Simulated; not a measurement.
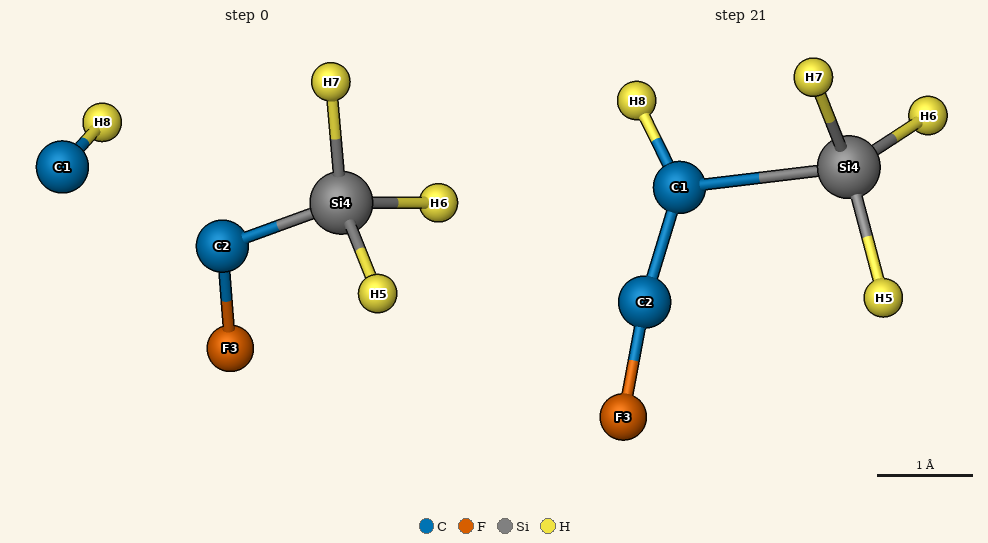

The structure of C$_{2}$H$_{4}$FSi (charge +1) before (left) and after (right) a relaxation, at one scale.

The picture is a ball-and-stick view, seen at a tilt.



These are results of RKS PBE-D4/def2-SVP, not measurements. Set-up: force threshold 0.03 eV/Å; at most 250 steps.

Q: Summarise the run.

A: The largest moves after the best rigid fit, 1.41 Å, are those of C1 and F3. By element the largest moves are F 1.41 Å, C 1.40 Å, H 0.92 Å, Si 0.41 Å. Among the contacts that change: F3–Si4 2.314 → 3.634 Å, C2–Si4 1.454 → 2.731 Å, C1–Si4 2.981 → 2.022 Å, C1–C2 1.892 → 1.261 Å. New bonds form, among them: C1–C2 (1.89 → 1.26 Å), C1–Si4 (2.98 → 2.02 Å). Bonds break, among them: C2–Si4 (1.45 → 2.73 Å). Bond angles that change, for instance: H5–Si4–H6 106.5° → 115.1°, H5–Si4–H7 108.9° → 115.1°, H6–Si4–H7 111.1° → 117.0°. Over 19 accepted moves (21 points after the start) the energy falls by 868.8 kJ/mol. Largest force component: 19 eV/Å at the start, 0.03 eV/Å at the end. The line search rejected the trial steps at points 11, 20 of the run, counted from 0. Cost: 19 s on 2 threads of Intel Xeon Platinum 8488C, with other jobs on the host.
